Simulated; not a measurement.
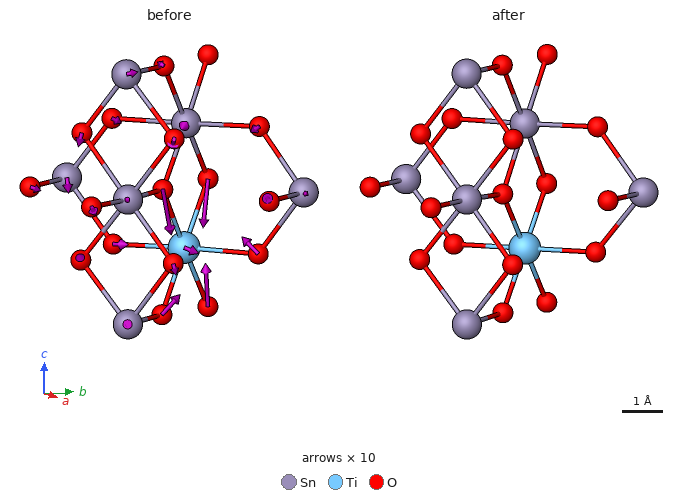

The structure of solid Sn$_{23}$TiO$_{48}$ (a generated structure, set up in P1) before (left) and after (right) a relaxation, at one scale. The purple arrows give the displacements (the part carried along by the change of the cell is left out), 10 times their true length.

A ball-and-stick model of the atoms within 4.2 Å of the atom that moves most (axes of the cell of the calculation), seen slightly off an axis.

All numbers below come from DFT, PBEsol, PAW, plane waves. Settings: plane-wave cutoff 420 eV; k-point mesh 1 × 1 × 1; mesh shifted by (0.25, 0.25, 0.25); no spin polarisation; cell relaxed at fixed alpha, beta, gamma; force threshold 0.03 eV/Å; at most 80 steps.

> What changed between the two?

The energy falls by 18.2 meV per atom in 5 geometry steps. Largest force component: 1.9 eV/Å at the start, 0.013 eV/Å at the end. Pressure: 1.26 GPa at the start and 0.03 GPa at the end. The atom that moves furthest relative to the cell is an O atom (0.14 Å along [−1 1 −3]). Largest moves by element: O 0.14 Å, Sn 0.09 Å, Ti 0.04 Å. Cell: a = b 9.517 → 9.522 Å (+0.1 %), c 9.587 → 9.608 Å (+0.2 %). Volume +0.3 %. Among the contacts that change: O–Ti 2.096 → 1.973 Å, O–Sn 1.989 → 2.092 Å, O–Ti 2.077 → 1.976 Å, O–Ti 2.084 → 1.999 Å. Among the angles between lasting bonds that change: Sn–O–Sn 132.6° → 125.2°, O–Sn–O 80.2° → 74.7°, O–Sn–O 98.8° → 104.1°. The space group (tolerance 0.01 Å) goes from P1 (No. 1) to Cmmm (No. 65). Cost: 110 s on 7 threads of Arm Neoverse-V2, peak memory 2.2 GiB.
